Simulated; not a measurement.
# Amorphous Ge₂Sb₂Te₅ with 16 at. % N: density of states

Amorphous Ge₂Sb₂Te₅ with 16 at. % N. The cell has 86 atoms. It was melted and quenched with a machine-learned potential, then relaxed with the functional used here. Computed with PBE (a plane-wave cutoff of 420 eV and the Γ point alone). The curves show what each element contributes.

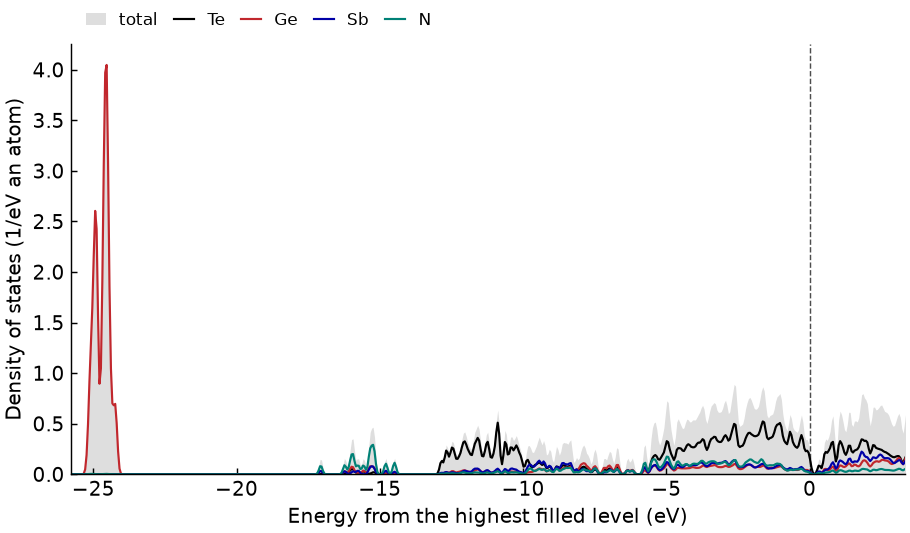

The gap between the highest filled and the lowest empty level is 0.3 eV. Only the Γ point was run; other k-points may narrow this a little. The uppermost 1.5 eV of filled states are mostly Te p (about 65 %). In the first eV above the gap, Te p has the largest share (about 50 %). PBE as a rule gives too small a gap. Spin–orbit coupling is left out. Another cell of the same composition would give somewhat different levels, above all at the edges of the gap, where single levels can stand apart from the rest.

Cost of the run (SCF and DOS, PBE+D3(BJ), Ge8Sb8Te20N7, 86 atoms, k-mesh 1×1×1, cutoff 420 eV): 64 s of wall time on 4 threads of Arm Neoverse V1, shared host.
